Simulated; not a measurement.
# Si on Ni(111): change of the work function

Wanted: Δφ(θ) for Si/Ni(111), starting from the fcc site.

Main program and level: unnamed code; plane-wave DFT, PBE, built-in PAW.

## 1. The starting structure

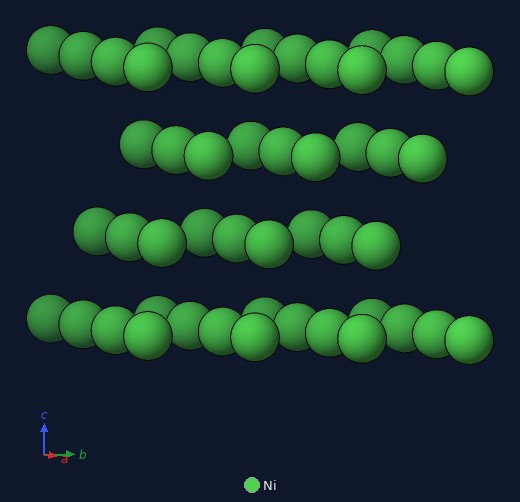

The cell as given, from the side, with the c axis up (nickel green). 3×3×1 cells are drawn. Some periodic images of atoms are drawn too.

The cell holds 4 atoms: 4 Ni. Cell: a = 2.489 Å, b = 2.489 Å, c = 24.097 Å, α = 90.0°, β = 90.0°, γ = 60.0°. Vacuum lies along c.

## 2. The clean slab

The bare slab comes first, as the zero from which every change is counted. The two lowest layers are held at bulk places and the upper ones relax. The dipole correction removes the false field that a one-sided slab makes across the periodic vacuum, so each face gets a flat vacuum level of its own.

Input file input.yaml:

```yaml
crystal:
  lattice:
    - [2.4890158698, 0.0, 0.0]
    - [1.2445079349, 2.1555509736, 0.0]
    - [0.0, 0.0, 24.0968188426]
  atoms:
    - { symbol: Ni, position: [0.0, 0.0, 0.3734932839], spin: 0.7 }
    - { symbol: Ni, position: [0.3333333333, 0.3333333333, 0.4578310946], spin: 0.7 }
    - { symbol: Ni, position: [0.6666666667, 0.6666666667, 0.5421689054], spin: 0.7 }
    - { symbol: Ni, position: [0.0, 0.0, 0.6265067161], spin: 0.7 }
magnetization:
  spin_polarized: true
kpoints:
  mp_grid: { grid: [12, 12, 1] }
hamiltonian:
  xc: pbe
scf:
  occupations: { method: fermi_dirac, width: 0.1 }
  convergence: { dr2_threshold: 1.0e-08 }
efield:
  axis: 3
  dipole_correction: true
  ramp_position: 0.97
  ramp_width: 0.06
relax:
  f_tol: 0.02
  max_steps: 60
  constraints: [{ sites: [0, 1] }]
output:
  write_potential: true
  write_density: true
  volumetric_format: npy
```

Run with:

```console
$ dft run input.yaml --threads 4 --pin off --max-ram 16384MiB --backend cpu --events-out ev --progress --plain --runs-dir out
```

Numbers of over 12 decimals in the logs are rounded to 6 here.

The program printed:

```text
Engine: dft, aarch64-unknown-linux-gnu
Pseudopotentials: kind: paw
Pseudopotential: Ni, paw, valence charge 18, recommended cutoff 420 eV (normal), Ni.paw
Functional definition: PBE
  parameter kappa = 0.804
  parameter beta = 0.066725
  exchange = pbe_x(kappa = kappa, mu = beta*pi^2/3)
  correlation = pbe_c(beta = beta)
Crystal: 4 atoms, lattice volume = 129.284 Å³
Basis set: ecut = 420 eV, 2439 PW (Γ), exchange–correlation on 36×36×324 points (8 copies of the dense FFT grid, shifted against one another)
Bands: 45, of which v1, the nominal top of the filled ones, is band 36 counted from 1 (35 counted from 0)
Symmetry: 6 space group operations
k-points: 19 of 144 (time reversal used)
Non-local potential: Ni, projectors of the file, l = 0: 3, l = 1: 2, l = 2: 3, l = 3: 1
PAW form: soft (Blöchl's): semilocal exchange-correlation on the pseudo side does not see the compensation charge
PAW one-centre angular grid: Ni, 590 points (default); XC on 64 Gauss nodes
Initial density: superposition of atomic densities (neutral atoms: chi_scale 0, normalization atom)
Starting moments: Σ|m| = 2.8 μB on 4 of 4 sites
Initial wavefunctions: pseudopotential atomic-orbital guess
Functional: x = pbe(κ = 0.804, μ = 0.219515), c = pbe(β = 0.066725)
SCF iter   1: F=—  HF=-23353.905145 eV  |F-HF|=—  |Δ(HF+E_count)|=         —  Δρ=2.86e-2 (↑1.12e-2 ↓2.86e-2)  dr2=2.62e0  dr2_m=2.76e-1  M=2.997 μB ∫|m|=3.146 μB  β_m=1.00  ethr=3.10e-3  p=0.000 e·Å  D=3.58e-13 V/Å  ΔV_dip=-0.00 eV  dr2_dipole=4.80e-7  V_vac-E_F(+/−)=7.25/7.25 eV  ⟨swp⟩=10.9  Hψ=8806  notcnv=0  defer=16
Mixer restart at iter 1: flushing history
efield: sawtooth ramp at fractional position 0.9700 (set: `efield.ramp_position`, or a place that a band, a saddle search or an elastic batch's reference lends), width 0.0600; the density the first Hamiltonian is built on has a dipole p = 0.000 e·Å; the dipole correction subtracts the counter field D = 3.58e-13 V/Å, which shifts the + side's vacuum level by -0.00 eV against the − side's; the planar-averaged density in the ramp window peaks in size at 7.6e-6 e/Å³
preconditioner: auto → LDOS  [metal: Δε(μ)=0.005 eV  Ē_g=7.174 eV  σ=0.100 eV  W_gap=0.01  n_scr=18 (ndim 8)  ℏωp=20.7 eV  f_vac=0.604  D(μ)=7.90/eV (n_scr^D=102)]
spin=Collinear: LDOS preconditioning applied to the charge; magnetization (m = ρ↑ − ρ↓) channel mixes plain (no charge-response kernel on spin).
SCF iter   2: F=—  HF=-23354.537091 eV  |F-HF|=—  |Δ(HF+E_count)|=   6.32e-1  Δρ=1.21e-2 (↑1.21e-2 ↓9.37e-3)  dr2=4.70e-1  dr2_m=6.08e-3  M=2.950 μB ∫|m|=3.239 μB  β_m=0.32  ethr=3.10e-3  p=-0.000 e·Å  D=-1.18e-5 V/Å  ΔV_dip=0.00 eV  dr2_dipole=1.68e-7  V_vac-E_F(+/−)=6.45/6.45 eV  ⟨swp⟩=2.3  Hψ=2954  notcnv=0  defer=39
density mixer auto → msr1: a metal under ldos (density of states about μ 3.85 of a free-electron gas's, 18 screened modes)
SCF iter   3: F=—  HF=-23355.900691 eV  |F-HF|=—  |Δ(HF+E_count)|=    1.36e0  Δρ=6.31e-3 (↑6.31e-3 ↓4.98e-3)  dr2=1.22e-1  dr2_m=5.55e-3  M=2.942 μB ∫|m|=3.263 μB  β_m=0.52  ethr=6.53e-4  p=-0.000 e·Å  D=-2.13e-7 V/Å  ΔV_dip=0.00 eV  dr2_dipole=6.03e-9  V_vac-E_F(+/−)=6.01/6.01 eV  ⟨swp⟩=3.0  Hψ=2841  notcnv=0  defer=40
SCF iter   4: F=—  HF=-23357.393574 eV  |F-HF|=—  |Δ(HF+E_count)|=         —  Δρ=6.98e-3 (↑4.12e-3 ↓6.98e-3)  dr2=1.03e-1  dr2_m=3.75e-3  M=2.826 μB ∫|m|=3.215 μB  β_m=0.52  ethr=1.70e-4  p=-0.000 e·Å  D=-2.46e-6 V/Å  ΔV_dip=0.00 eV  dr2_dipole=3.15e-9  V_vac-E_F(+/−)=5.44/5.44 eV  ⟨swp⟩=3.7  Hψ=3872  notcnv=0  defer=38
SCF iter   5: F=—  HF=-23357.642354 eV  |F-HF|=—  |Δ(HF+E_count)|=   2.49e-1  Δρ=4.88e-3 (↑1.50e-3 ↓4.88e-3)  dr2=3.19e-2  dr2_m=5.57e-3  M=2.736 μB ∫|m|=3.135 μB  β_m=0.76  ethr=1.43e-4  p=0.000 e·Å  D=1.02e-6 V/Å  ΔV_dip=-0.00 eV  dr2_dipole=4.32e-9  V_vac-E_F(+/−)=5.26/5.26 eV  ⟨swp⟩=2.4  Hψ=2763  notcnv=0  defer=40
SCF iter   6: F=—  HF=-23357.693928 eV  |F-HF|=—  |Δ(HF+E_count)|=   5.16e-2  Δρ=2.88e-3 (↑1.47e-3 ↓2.88e-3)  dr2=1.26e-2  dr2_m=1.52e-3  M=2.669 μB ∫|m|=3.070 μB  β_m=0.86  ethr=4.44e-5  p=-0.000 e·Å  D=-5.89e-6 V/Å  ΔV_dip=0.00 eV  dr2_dipole=2.14e-8  V_vac-E_F(+/−)=5.15/5.15 eV  ⟨swp⟩=2.2  Hψ=2708  notcnv=0  defer=40
SCF iter   7: F=—  HF=-23357.694448 eV  |F-HF|=—  |Δ(HF+E_count)|=   5.20e-4  Δρ=2.31e-3 (↑1.35e-3 ↓2.31e-3)  dr2=9.68e-3  dr2_m=5.46e-4  M=2.662 μB ∫|m|=3.065 μB  β_m=0.72  ethr=1.75e-5  p=0.000 e·Å  D=1.37e-5 V/Å  ΔV_dip=-0.00 eV  dr2_dipole=5.06e-8  V_vac-E_F(+/−)=5.06/5.06 eV  ⟨swp⟩=2.7  Hψ=3609  notcnv=0  defer=46
SCF iter   8: F=—  HF=-23357.693229 eV  |F-HF|=—  |Δ(HF+E_count)|=   1.22e-3  Δρ=4.06e-4 (↑1.85e-4 ↓4.06e-4)  dr2=3.64e-4  dr2_m=1.71e-5  M=2.660 μB ∫|m|=3.064 μB  β_m=0.68  ethr=1.34e-5  p=-0.000 e·Å  D=-3.62e-6 V/Å  ΔV_dip=0.00 eV  dr2_dipole=1.02e-8  V_vac-E_F(+/−)=5.09/5.09 eV  ⟨swp⟩=2.0  Hψ=2577  notcnv=0  defer=48
SCF iter   9: F=—  HF=-23357.693190 eV  |F-HF|=—  |Δ(HF+E_count)|=   3.90e-5  Δρ=1.79e-4 (↑7.00e-5 ↓1.79e-4)  dr2=3.02e-5  dr2_m=1.70e-5  M=2.661 μB ∫|m|=3.067 μB  β_m=0.69  ethr=5.05e-7  p=0.000 e·Å  D=3.89e-6 V/Å  ΔV_dip=-0.00 eV  dr2_dipole=1.53e-8  V_vac-E_F(+/−)=5.09/5.09 eV  ⟨swp⟩=3.2  Hψ=3585  notcnv=0  defer=48
SCF iter  10: F=—  HF=-23357.693186 eV  |F-HF|=—  |Δ(HF+E_count)|=   3.73e-6  Δρ=5.06e-5 (↑4.29e-5 ↓5.06e-5)  dr2=1.84e-6  dr2_m=2.32e-6  M=2.661 μB ∫|m|=3.067 μB  β_m=0.80  ethr=4.19e-8  p=-0.000 e·Å  D=-3.67e-6 V/Å  ΔV_dip=0.00 eV  dr2_dipole=5.53e-9  V_vac-E_F(+/−)=5.08/5.08 eV  ⟨swp⟩=2.1  Hψ=2621  notcnv=0  defer=48
SCF iter  11: F=—  HF=-23357.693187 eV  |F-HF|=—  |Δ(HF+E_count)|=   9.70e-7  Δρ=2.05e-5 (↑1.28e-5 ↓2.05e-5)  dr2=6.07e-7  dr2_m=1.91e-7  M=2.661 μB ∫|m|=3.067 μB  β_m=0.87  ethr=2.55e-9  p=0.000 e·Å  D=7.88e-6 V/Å  ΔV_dip=-0.00 eV  dr2_dipole=2.87e-8  V_vac-E_F(+/−)=5.08/5.08 eV  ⟨swp⟩=2.1  Hψ=2535  notcnv=0  defer=48
SCF iter  12: F=—  HF=-23357.693187 eV  |F-HF|=—  |Δ(HF+E_count)|=   2.51e-7  Δρ=1.80e-5 (↑1.51e-5 ↓1.80e-5)  dr2=9.33e-7  dr2_m=1.72e-8  M=2.661 μB ∫|m|=3.067 μB  β_m=0.65  ethr=8.43e-10  p=-0.000 e·Å  D=-1.24e-5 V/Å  ΔV_dip=0.00 eV  dr2_dipole=7.47e-8  V_vac-E_F(+/−)=5.08/5.08 eV  ⟨swp⟩=2.5  Hψ=3401  notcnv=0  defer=48
SCF iter  13: F=—  HF=-23357.693187 eV  |F-HF|=—  |Δ(HF+E_count)|=   2.13e-7  Δρ=3.08e-6 (↑2.15e-6 ↓3.08e-6)  dr2=3.91e-8  dr2_m=2.54e-9  M=2.661 μB ∫|m|=3.067 μB  β_m=0.82  ethr=8.43e-10  p=-0.000 e·Å  D=-2.09e-6 V/Å  ΔV_dip=0.00 eV  dr2_dipole=9.96e-9  V_vac-E_F(+/−)=5.08/5.08 eV  ⟨swp⟩=2.1  Hψ=2507  notcnv=0  defer=48
[...]
density mixer auto → msr1: a metal under ldos (density of states about μ 3.54 of a free-electron gas's, 18 screened modes)
SCF iter   3: F=—  HF=-23357.695252 eV  |F-HF|=—  |Δ(HF+E_count)|=   3.47e-6  Δρ=3.61e-4 (↑3.61e-4 ↓2.26e-4)  dr2=1.98e-4  dr2_m=3.76e-5  M=2.664 μB ∫|m|=3.069 μB  β_m=0.44  ethr=1.15e-6  p=0.001 e·Å  D=1.05e-3 V/Å  ΔV_dip=-0.03 eV  dr2_dipole=3.96e-5  V_vac-E_F(+/−)=5.05/5.08 eV  ⟨swp⟩=1.8  Hψ=2163  notcnv=0  defer=48
SCF iter   4: F=—  HF=-23357.695307 eV  |F-HF|=—  |Δ(HF+E_count)|=   5.46e-5  Δρ=1.71e-4 (↑1.71e-4 ↓1.57e-4)  dr2=3.30e-5  dr2_m=2.06e-5  M=2.663 μB ∫|m|=3.067 μB  β_m=0.46  ethr=2.74e-7  p=0.001 e·Å  D=8.26e-4 V/Å  ΔV_dip=-0.02 eV  dr2_dipole=2.43e-8  V_vac-E_F(+/−)=5.06/5.08 eV  ⟨swp⟩=1.5  Hψ=1921  notcnv=0  defer=48
SCF iter   5: F=—  HF=-23357.695322 eV  |F-HF|=—  |Δ(HF+E_count)|=   1.50e-5  Δρ=7.39e-5 (↑5.22e-5 ↓7.39e-5)  dr2=5.11e-6  dr2_m=4.02e-6  M=2.662 μB ∫|m|=3.067 μB  β_m=0.61  ethr=4.58e-8  p=0.000 e·Å  D=6.00e-4 V/Å  ΔV_dip=-0.01 eV  dr2_dipole=8.35e-7  V_vac-E_F(+/−)=5.07/5.08 eV  ⟨swp⟩=2.1  Hψ=2952  notcnv=0  defer=48
SCF iter   6: F=—  HF=-23357.695328 eV  |F-HF|=—  |Δ(HF+E_count)|=   6.07e-6  Δρ=4.54e-5 (↑4.33e-5 ↓4.54e-5)  dr2=5.56e-6  dr2_m=7.72e-7  M=2.661 μB ∫|m|=3.066 μB  β_m=0.57  ethr=7.10e-9  p=0.000 e·Å  D=4.49e-4 V/Å  ΔV_dip=-0.01 eV  dr2_dipole=1.56e-7  V_vac-E_F(+/−)=5.07/5.08 eV  ⟨swp⟩=3.1  Hψ=3518  notcnv=0  defer=48
SCF iter   7: F=—  HF=-23357.695328 eV  |F-HF|=—  |Δ(HF+E_count)|=   4.70e-7  Δρ=2.52e-5 (↑2.52e-5 ↓1.49e-5)  dr2=2.59e-6  dr2_m=2.45e-7  M=2.661 μB ∫|m|=3.065 μB  β_m=0.52  ethr=7.10e-9  p=0.000 e·Å  D=3.65e-4 V/Å  ΔV_dip=-0.01 eV  dr2_dipole=9.20e-7  V_vac-E_F(+/−)=5.07/5.08 eV  ⟨swp⟩=2.1  Hψ=2796  notcnv=0  defer=48
SCF iter   8: F=—  HF=-23357.695328 eV  |F-HF|=—  |Δ(HF+E_count)|=   1.08e-7  Δρ=1.02e-5 (↑9.82e-6 ↓1.02e-5)  dr2=4.18e-8  dr2_m=1.01e-7  M=2.661 μB ∫|m|=3.065 μB  β_m=0.69  ethr=3.59e-9  p=0.000 e·Å  D=3.80e-4 V/Å  ΔV_dip=-0.01 eV  dr2_dipole=2.27e-9  V_vac-E_F(+/−)=5.07/5.08 eV  ⟨swp⟩=2.4  Hψ=2355  notcnv=0  defer=48
SCF iter   9: F=—  HF=-23357.695329 eV  |F-HF|=—  |Δ(HF+E_count)|=   1.88e-7  Δρ=4.90e-6 (↑4.07e-6 ↓4.90e-6)  dr2=1.37e-7  dr2_m=1.16e-8  M=2.660 μB ∫|m|=3.065 μB  β_m=0.62  ethr=5.81e-11  p=0.000 e·Å  D=3.76e-4 V/Å  ΔV_dip=-0.01 eV  dr2_dipole=2.33e-9  V_vac-E_F(+/−)=5.07/5.08 eV  ⟨swp⟩=3.1  Hψ=3695  notcnv=0  defer=48
SCF iter  10: F=—  HF=-23357.695329 eV  |F-HF|=—  |Δ(HF+E_count)|=   1.76e-9  Δρ=2.50e-6 (↑2.50e-6 ↓2.27e-6)  dr2=2.53e-8  dr2_m=3.14e-9  M=2.660 μB ∫|m|=3.065 μB  β_m=0.56  ethr=5.81e-11  p=0.000 e·Å  D=3.70e-4 V/Å  ΔV_dip=-0.01 eV  dr2_dipole=7.75e-9  V_vac-E_F(+/−)=5.07/5.08 eV  ⟨swp⟩=2.3  Hψ=3262  notcnv=0  defer=48
SCF iter  11: F=—  HF=-23357.695329 eV  |F-HF|=—  |Δ(HF+E_count)|=   3.96e-9  Δρ=1.37e-6 (↑1.37e-6 ↓1.25e-6)  dr2=3.07e-9  dr2_m=1.07e-9  M=2.660 μB ∫|m|=3.065 μB  β_m=0.56  ethr=3.52e-11  p=0.000 e·Å  D=3.74e-4 V/Å  ΔV_dip=-0.01 eV  dr2_dipole=4.12e-10  V_vac-E_F(+/−)=5.07/5.08 eV  ⟨swp⟩=2.0  Hψ=2494  notcnv=0  defer=48
SCF iter  12: F=—  HF=-23357.695329 eV  |F-HF|=—  |Δ(HF+E_count)|=  3.27e-11  Δρ=9.58e-7 (↑9.58e-7 ↓4.74e-7)  dr2=1.33e-9  dr2_m=5.63e-10  M=2.660 μB ∫|m|=3.065 μB  β_m=0.78  ethr=4.27e-12  p=0.000 e·Å  D=3.75e-4 V/Å  ΔV_dip=-0.01 eV  dr2_dipole=6.93e-11  V_vac-E_F(+/−)=5.07/5.08 eV  ⟨swp⟩=2.1  Hψ=2475  notcnv=0  defer=48
SCF iter  13: F=—  HF=-23357.695329 eV  |F-HF|=—  |Δ(HF+E_count)|=   1.54e-9  Δρ=2.68e-6 (↑4.01e-7 ↓2.68e-6)  dr2=1.69e-8  dr2_m=1.71e-9  M=2.660 μB ∫|m|=3.065 μB  β_m=0.89  ethr=1.84e-12  p=0.000 e·Å  D=3.77e-4 V/Å  ΔV_dip=-0.01 eV  dr2_dipole=1.12e-11  V_vac-E_F(+/−)=5.07/5.08 eV  ⟨swp⟩=2.0  Hψ=2430  notcnv=0  defer=48
SCF iter  14: F=-23357.695329 eV  HF=-23357.695329 eV  |F-HF|=3.15e-9  |Δ(HF+E_count)|=  7.89e-10  Δρ=9.53e-7 (↑4.16e-7 ↓9.53e-7)  dr2=3.21e-9  dr2_m=1.09e-10  M=2.660 μB ∫|m|=3.065 μB  ethr=1.84e-12  p=0.000 e·Å  D=3.78e-4 V/Å  ΔV_dip=-0.01 eV  dr2_dipole=6.19e-10  V_vac-E_F(+/−)=5.07/5.08 eV  ⟨swp⟩=6.3  Hψ=10600  notcnv=0
SCF 3 converged in 14 iterations: F = -23357.695329 eV  dr2 = 3.21e-9
relax step   3: F+E_penalty+E_count = -23357.69532856 eV  Δ(F+E_penalty+E_count) = -7.170e-4 eV  max|allowed force component| = 2.492e-3 eV/Å  Δτ_max = 0.0193 Å  (14 SCF iters, accepted)
NSCF: frozen V_eff on 19 k-points
the band table was solved once a step of the walk had ended and its energy, with any forces and stress, was formed, with the checks that follow a solve (9208 applications of the Hamiltonian). They found nothing against the state; the energy, forces and stress were not computed again (output.eigenvalues in the input reference)
WARN: The output density's exchange-correlation potential varies sharply where the density is thin. Do not read a vacuum level from v_tot or v_xc, or from such a field of the output density. On a cell that repeats whose density bears no net charge and no dipole along the vacuum's axis use v_es (v_loc + v_h of the components); under efield.dipole_correction with no amplitude use v_es + v_field, which holds any externa [...]
SCF converged after 14 iterations
Magnetization: 2.6604 μB (37.3302 up, 34.6698 down)
Absolute magnetization: 3.0681 μB (∫|ρ↑−ρ↓|, with the PAW one-centre terms)
Spin contamination: 0.0397 ħ² per cell (⟨S²⟩ above its minimum at these occupations)
Per-site moments (μB) at R_I (Å): [(0.697093, 1.026719), (0.715500, 1.024444), (0.716982, 1.017614), (0.700574, 1.017614)]
Free energy (F): -23357.695329 eV
Harris-Foulkes:  -23357.695329 eV  (|F-HF|=3.15e-9)
Internal energy: -23357.459514 eV  (E = F + TS)
E sigma→0 (E₀):  -23357.577421 eV
Entropy (-TS):   -0.235815 eV (-58.954 meV/atom)
Fermi energy:    2.806611 eV
Dipole field:    D = 0.000420 V/Å  (p = 0.000300 e·Å, saw-weighted, corrected)
Work function:   Φ+ = 5.0720 eV   Φ− = 5.0821 eV
Levels:          The Fermi level and band energies are counted from a zero that moves with the ramp; work functions are not
--- Per-component energies (eV) ---
  E_band       = -2233.047890
  E_kinetic    = 1126.070206
  E_local      = -172553.846970  (includes V_loc(G=0)·N_el)
  E_nonlocal   = 2547.333296
  E_hartree    = 84594.354199
  E_xc         = -336.334423
  E_vxc        = -433.429848  (∫ρ·V_xc dr)
  E_paw        = -6522.740071  (= ΣΔE_a)
  E_vpaw       = -2107.890488  (= ΣTr[D̂ρ^β])
  E_aug_tail   = 0.002094  (compensation charges beyond the density's cutoff)
  E_efield     = 0.000000  (sawtooth field / dipole correction)
  E_vefield    = 0.000307  (∫n·V_field dr)
  E_ewald      = 67787.702154
  E_smearing   = -0.235815  (= −TS)
  E_closure    = -0.000000  (closes the sum)
  Σ components = -23357.695329   (vs F -23357.695329, Δ=0.00e0)
--- Forces (eV/Å), atoms counted from 1 ---
  atom   1  Ni    -0.00000000    -0.00000000     0.14360102
  atom   2  Ni    -0.00000000     0.00000000    -0.14452175
  atom   3  Ni     0.00000000    -0.00000000    -0.00158484
  atom   4  Ni     0.00000000     0.00000000     0.00249224
  max |Σ_I F_I| component: 1.33e-5 eV/Å
--- Band table (eV; the first three rows and the last of 38) ---
  k-point 0 ↑: bands = [... 32 lower, 1.4980, 1.6464, 1.6464, 2.0208, 2.0208, 2.1301, 2.1788, 2.1788, ... 5 higher]
  k-point 1 ↑: bands = [... 32 lower, 1.4402, 1.5080, 1.6627, 1.6938, 1.8504, 2.0182, 2.1827, 2.7997, ... 5 higher]
  k-point 2 ↑: bands = [... 32 lower, 1.2167, 1.3936, 1.5035, 1.6730, 2.0108, 2.1822, 2.1914, 3.6577, ... 5 higher]
  k-point 18 ↓: bands = [... 32 lower, 2.7441, 2.8850, 2.8850, 2.8927, 7.8453, 8.0826, 8.0958, 8.8517, ... 5 higher]
--- Relaxed structure (3 steps of the walk, 3 accepted, 0 SCFs on fresh bases) ---
  F+E_penalty+E_count = -23357.69532856 eV   max|allowed force component| = 2.492e-3 eV/Å
  atoms:
    - { symbol: Ni, position: [0.0, 0.0, 0.373493] }
    - { symbol: Ni, position: [0.333333, 0.333333, 0.4578310946] }
    - { symbol: Ni, position: [0.666667, 0.666667, 0.541888] }
    - { symbol: Ni, position: [0, 0.0, 0.625102] }
```

Run time: 28 s. Hardware: 4 threads of Arm Neoverse V1, shared host; peak memory 0.53 GiB; 1.7 min of CPU time.

The steps of the relaxation:

| step | energy less that of the first step (eV) | largest force component (eV/Å) |
| --- | --- | --- |
| 1 | 0.0000 | 0.1468 |
| 2 | -0.0014 | 0.0868 |
| 3 | -0.0021 | 0.0025 |

The run keeps the 6 symmetry operations that it works with, so distortions that break them were not tested.

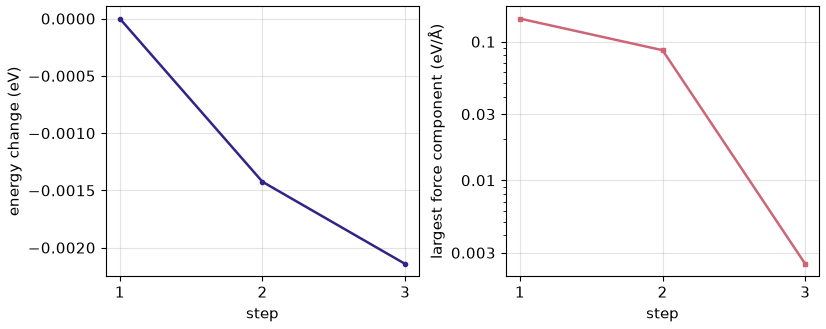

Energy and largest force along the relaxation.

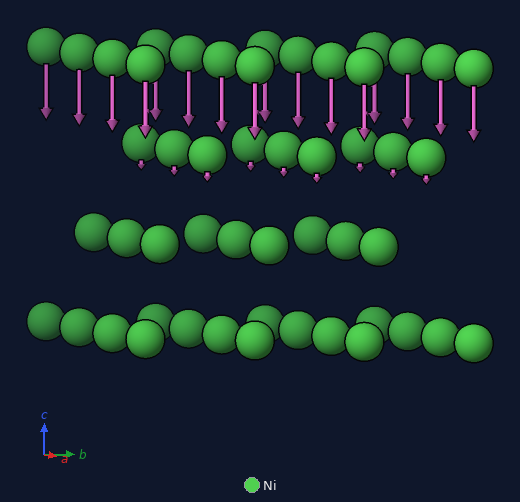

Displacements in the relaxation, exaggerated; the longest in the cell stands for 0.03 Å. 3×3×1 cells are drawn. Some periodic images of atoms are drawn too.

The atoms that moved most (Å):

| atom | dx | dy | dz | length |
| --- | --- | --- | --- | --- |
| Ni4 | 0.000 | 0.000 | -0.034 | 0.034 |
| Ni3 | 0.000 | 0.000 | -0.007 | 0.007 |

Final coordinates:

```xyz
4
Lattice="2.4890 0.0000 0.0000 1.2445 2.1556 0.0000 0.0000 0.0000 24.0968" Properties=species:S:1:pos:R:3
Ni    0.0000    0.0000    9.0000
Ni    1.2445    0.7185   11.0323
Ni    2.4890    1.4370   13.0578
Ni    0.0000    0.0000   15.0630
```

Numbers from this step:

```
energy at zero smearing   : -23357.5774 eV
total moment              : 2.660 μB
site moments              : 0.6971, 0.7155, 0.7170, 0.7006 μB
work function, upper face : 5.072 eV
dipole along the normal   : 3.00e-4 e·Å
```

Running mean over 2.032 Å of the planar mean; the ramp of the sawtooth is left out. Electron's electrostatic potential energy less the Fermi level against z:

| z (Å) | electron's electrostatic potential energy less the Fermi level (eV) |
| --- | --- |
| 3 | 5.08 |
| 4 | 5.08 |
| 5 | 5.08 |
| 6 | 5.03 |
| 7 | 4.40 |
| 8 | -3.19 |
| 9 | -10.0 |
| 10 | -10.3 |
| 11 | -10.4 |
| 12 | -10.5 |
| 13 | -10.4 |
| 14 | -10.6 |
| 15 | -10.2 |
| 16 | -3.97 |
| 17 | 4.26 |
| 18 | 5.01 |
| 19 | 5.07 |
| 20 | 5.07 |
| 21 | 5.07 |

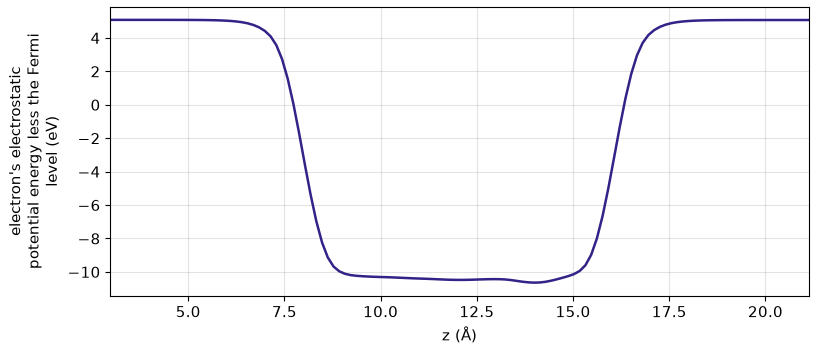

Electron's electrostatic potential energy less the Fermi level, plotted against z.

(Continued in part 2 of 4.)

[Logs are printed without paths, hosts, clocks, repeated set-up lines and the standing remarks that a program may print on its own settings, such as how far it seeks lower states.]

[Hosts, paths, dates, database ids (printed as entryN), source tags and the programs' standing remarks are cut or masked in the printed files.]

[Maps of the electrostatic potential energy from the program leave out the sawtooth potential of an applied field or a dipole correction, so their vacuum need not be flat; planar profiles and work functions include it.]
